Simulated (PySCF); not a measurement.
## C₅H₅La: a changed input and its effect

System: C₅H₅La, charge +2.
Method of run 1: RKS PBE0, La lcecp-1-SVP with ECP46, C def2-SVP, H def2-SVP; non-relativistic Hamiltonian with a scalar-relativistic core potential; density fitting (PySCF 2.14.0).

Text and figures count atoms from 1; the logs count them from 0 in places.

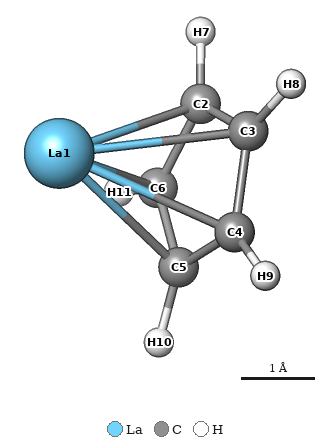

Fig. 1: The structure (ball-and-stick view, seen at a tilt; atoms are numbered from 1 in the order of the input). Sticks mark near contacts.

### Input file, run 1
```python
mol = gto.M(atom='''
La     0.00000     0.00000     0.00000
C      1.21000     0.00000     2.39130
C      0.37390     1.15080     2.39130
C     -0.97890     0.71120     2.39130
C     -0.97890    -0.71120     2.39130
C      0.37390    -1.15080     2.39130
H      2.30000     0.00000     2.44130
H      0.71070     2.18740     2.44130
H     -1.86070     1.35190     2.44130
H     -1.86070    -1.35190     2.44130
H      0.71070    -2.18740     2.44130''',
    basis={'La': 'lcecp-1-SVP', 'C': 'def2-SVP', 'H': 'def2-SVP'},
    ecp={'La': 'lcecp-1-SVP'},
    charge=2, spin=0)
mf = dft.RKS(mol, xc='PBE0')
mf.grids.atom_grid = (50, 194)  # f atoms: at least (60, 302), unpruned
mf = mf.density_fit()  # La AutoAux, C def2-universal-JKFIT, H def2-universal-JKFIT
mf.conv_tol = 1e-08; mf.max_cycle = 55
mf.kernel(dm0)
```

The script is an equivalent of the set-up of the self-consistent field. The run itself was carried out by a driver, which started from the orbitals of the step before it where there was one and computed the further properties.

Command:
```bash
OMP_NUM_THREADS=2 python <driver script>
```

Hardware: 2 threads of Arm Neoverse V1, 24 GiB of memory available, shared host.

### Output (run 1)
```
init E= -221.484687226299
  HOMO = -0.800799378978336  LUMO = -0.560486777487239  gap/eV = 6.53924
cycle= 1 E= -223.610189195928  delta_E= -2.13  |g|= 1.32  |ddm|= 4.15
cycle= 2 E= -208.566234616467  delta_E=   15  |g|= 6.28  |ddm|= 8.07
  HOMO = -0.532613630282278  LUMO = -0.381773168089239  gap/eV = 4.10458
cycle= 3 E= -224.073783027391  delta_E= -15.5  |g|= 0.564  |ddm|= 7.61
  HOMO = -0.616366657209831  LUMO = -0.486971732859019  gap/eV = 3.52102
cycle= 4 E= -224.13801555128  delta_E= -0.0642  |g|= 0.253  |ddm|= 1.26
  HOMO = -0.610549338833273  LUMO = -0.449020526178698  gap/eV = 4.39542
cycle= 5 E= -224.161970635165  delta_E= -0.024  |g|= 0.0349  |ddm|= 0.432
  HOMO = -0.61250470349181  LUMO = -0.443910118700694  gap/eV = 4.58769
cycle= 6 E= -224.162442748061  delta_E= -0.000472  |g|= 0.0115  |ddm|= 0.0818
  HOMO = -0.612898854822321  LUMO = -0.443361675101202  gap/eV = 4.61334
cycle= 7 E= -224.162478882453  delta_E= -3.61e-05  |g|= 0.00216  |ddm|= 0.0187
  HOMO = -0.612965449072545  LUMO = -0.443489605950798  gap/eV = 4.61167
cycle= 8 E= -224.162479807841  delta_E= -9.25e-07  |g|= 0.00103  |ddm|= 0.00308
  HOMO = -0.612998961943551  LUMO = -0.443571866852527  gap/eV = 4.61035
cycle= 9 E= -224.162480089621  delta_E= -2.82e-07  |g|= 0.000149  |ddm|= 0.00125
  HOMO = -0.612984718931901  LUMO = -0.443579751100771  gap/eV = 4.60974
cycle= 10 E= -224.162480097576  delta_E= -7.95e-09  |g|= 2.28e-05  |ddm|= 0.000219
  HOMO = -0.612982155844533  LUMO = -0.443585940865461  gap/eV = 4.60951
Extra cycle  E= -224.16248009726  delta_E= 3.15e-10  |g|= 3.77e-05  |ddm|= 0.000102
converged SCF energy = -224.16248009726
```

For run 2 the input was changed thus:
```diff
-La     0.00000     0.00000     0.00000
-C      1.21000     0.00000     2.39130
-C      0.37390     1.15080     2.39130
-C     -0.97890     0.71120     2.39130
-C     -0.97890    -0.71120     2.39130
-C      0.37390    -1.15080     2.39130
-H      2.30000     0.00000     2.44130
-H      0.71070     2.18740     2.44130
-H     -1.86070     1.35190     2.44130
-H     -1.86070    -1.35190     2.44130
-H      0.71070    -2.18740     2.44130''',
+La     0.00000     0.00000    -0.75627
+C      1.20965    -0.00000     1.61053
+C      0.37381     1.15044     1.61053
+C     -0.97863     0.71102     1.61053
+C     -0.97863    -0.71101     1.61053
+C      0.37380    -1.15045     1.61053
+H      2.30299    -0.00001     1.67086
+H      0.71167     2.19027     1.67086
+H     -1.86315     1.35367     1.67086
+H     -1.86316    -1.35366     1.67086
+H      0.71166    -2.19027     1.67086''',
```

Predict how the results change.

With the same method and basis, run 2 lies 0.17 kcal/mol lower. The HOMO goes from −16.68 to −16.74 eV. The number of SCF iterations is the same.

### Output (run 2)
```
init E= -221.489871988828
  HOMO = -0.803036540370597  LUMO = -0.56372466340319  gap/eV = 6.51201
cycle= 1 E= -223.61177181842  delta_E= -2.12  |g|= 1.32  |ddm|= 4.15
cycle= 2 E= -209.202118962134  delta_E= 14.4  |g|= 6.25  |ddm|= 7.96
  HOMO = -0.533704006219613  LUMO = -0.381241772363926  gap/eV = 4.14871
cycle= 3 E= -224.071943646145  delta_E= -14.9  |g|= 0.573  |ddm|=  7.5
  HOMO = -0.618488284629195  LUMO = -0.486118426572956  gap/eV = 3.60197
cycle= 4 E= -224.139347802497  delta_E= -0.0674  |g|= 0.249  |ddm|= 1.26
  HOMO = -0.612913504254119  LUMO = -0.448577284101201  gap/eV = 4.47182
cycle= 5 E= -224.162315485985  delta_E= -0.023  |g|= 0.0326  |ddm|= 0.432
  HOMO = -0.614711235442014  LUMO = -0.443708292429938  gap/eV = 4.65323
cycle= 6 E= -224.162723146756  delta_E= -0.000408  |g|= 0.0108  |ddm|= 0.079
  HOMO = -0.615077962396737  LUMO = -0.443268494528193  gap/eV = 4.67517
cycle= 7 E= -224.162754089674  delta_E= -3.09e-05  |g|= 0.00215  |ddm|= 0.0177
  HOMO = -0.615149353955329  LUMO = -0.443386445373585  gap/eV = 4.67391
cycle= 8 E= -224.162755020072  delta_E= -9.3e-07  |g|= 0.000983  |ddm|= 0.00303
  HOMO = -0.615182470672657  LUMO = -0.4434653173917  gap/eV = 4.67266
cycle= 9 E= -224.162755273549  delta_E= -2.53e-07  |g|= 0.000136  |ddm|= 0.00121
  HOMO = -0.61516998574496  LUMO = -0.443472025149012  gap/eV = 4.67214
cycle= 10 E= -224.162755280038  delta_E= -6.49e-09  |g|= 2.71e-05  |ddm|= 0.000208
  HOMO = -0.615167535740335  LUMO = -0.443477504515975  gap/eV = 4.67192
Extra cycle  E= -224.162755279632  delta_E= 4.06e-10  |g|= 4.51e-05  |ddm|= 0.000122
converged SCF energy = -224.162755279632
```

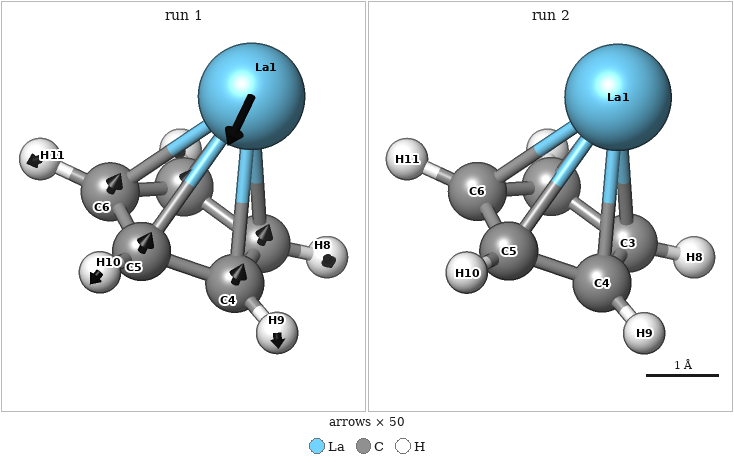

Fig. 2: The two input geometries at one scale (ball-and-stick view, seen at a tilt). The black arrows on the first give the shifts of the atoms after the best rigid fit, magnified 50 times. The atom that moves furthest after the best rigid fit is the La atom (0.018 Å). Largest moves by element: La 0.018 Å, C 0.007 Å, H 0.005 Å. Among the contacts that change: C–La 2.680 → 2.658 Å.

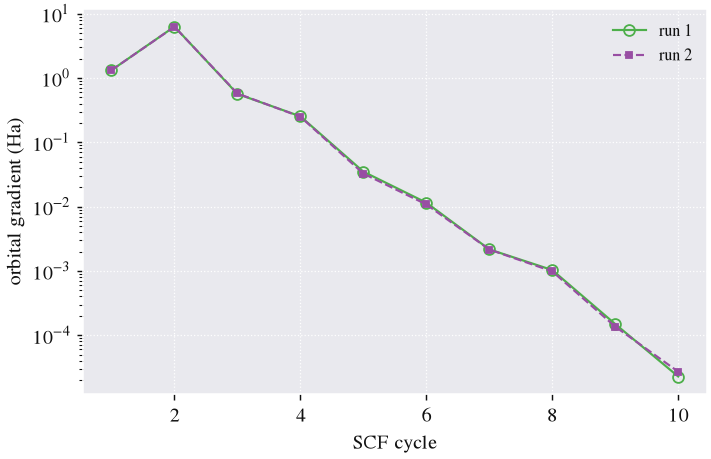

Fig. 3: Convergence of the two runs: orbital gradient against the SCF cycle. Run 1 takes 10 cycles in all, and run 2 takes 10.

### The two runs side by side

```csv
quantity,run 1,run 2
outcome,converged,converged
total energy (hartree),−224.162480,−224.162755
HOMO (eV),−16.68,−16.74
LUMO (eV),−12.07,−12.07
SCF iterations,10,10
basis functions,128,128
wall time (shared host),4.7 s,3.4 s
```
